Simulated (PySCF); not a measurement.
**C$_{6}$H$_{8}$NOP (SMILES COc1cnc(C)pc1): density, localisation and related maps**

```xyz
17

C    -3.1303    0.1961    0.4151
O    -2.3091   -0.3460   -0.5916
C    -0.9570   -0.2561   -0.4596
C    -0.3134    0.3461    0.6187
N     0.9963    0.4364    0.7682
C     1.8676   -0.0306   -0.0881
C     3.3126    0.1711    0.2661
P     1.4946   -0.8608   -1.6010
C    -0.2260   -0.8209   -1.5013
H    -2.9567   -0.2893    1.3807
H    -2.9827    1.2760    0.5167
H    -4.1519    0.0006    0.0925
H    -0.8762    0.7897    1.4290
H     3.3853    0.5968    1.2635
H     3.7840    0.8483   -0.4453
H     3.8501   -0.7752    0.2328
H    -0.7943   -1.2702   -2.3064
```

Geometry: GFN2-xTB.

These are results of PySCF 2.14.0, PBE0/pcSseg-1, SCF density, gas phase, non-relativistic, not measurements.

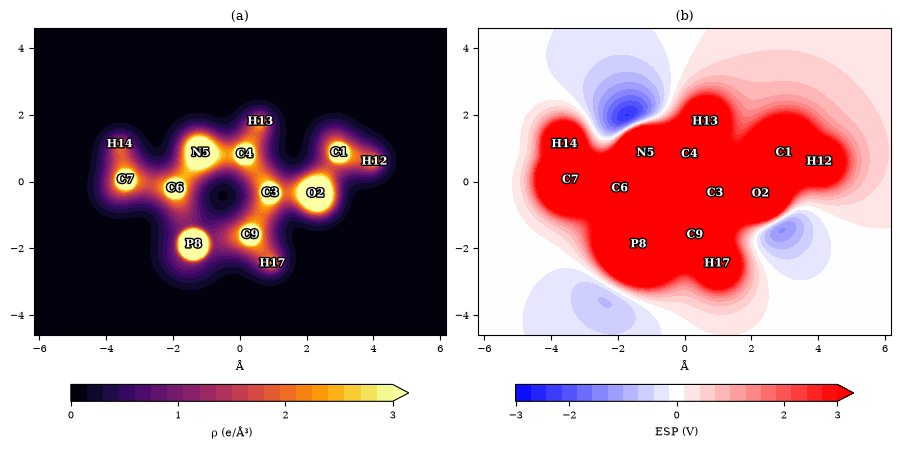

Figure 1. (a) electron density; (b) molecular electrostatic potential on the plane of atoms O2, C3 and C4.

Q: Describe what can be read from this map.

A: The section cuts through C, O, N, P and H sites.
C–N (1.31 Å): ρ at the midpoint is about 2.6 e/Å³.
C–O (1.36 Å): the density is about 2.3 e/Å³ at the midpoint, with its minimum of 2 e/Å³ about 0.5 Å from C.
C–C (1.39 Å): ρ at the midpoint is about 2.1 e/Å³.
C–P (1.72 Å): ρ is about 1.3 e/Å³ halfway.
C–H (1.08 Å): the density is about 2.1 e/Å³ at the midpoint.
In this plane, outside the dense part of the molecule, the potential is most negative (−2.4 V) near N5.

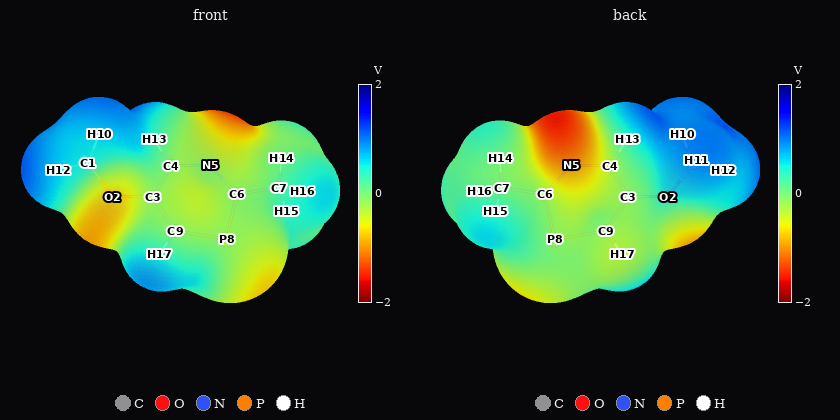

Figure 2. The electrostatic potential painted on the density surface at 0.002 e/bohr³, seen from the front and from behind; red is negative and blue positive.

Q: Describe the electrostatic potential map.

A: The most negative region (about −1.6 V, or −37 kcal/mol for a unit charge) lies over N5, the most positive (about +1.1 V, or +25 kcal/mol for a unit charge) over C1, H12 and H13. N5 is a likely acceptor of a hydrogen bond.

Q: What dipole moment does the calculation give?

A: Its dipole moment is 2.07 D.

The PBE0/pcSseg-1 NMR shielding run behind this (17 atoms in its input) took 33 s on one thread of Arm Neoverse V2, with a peak memory of 0.88 GiB. The host was shared with other jobs.
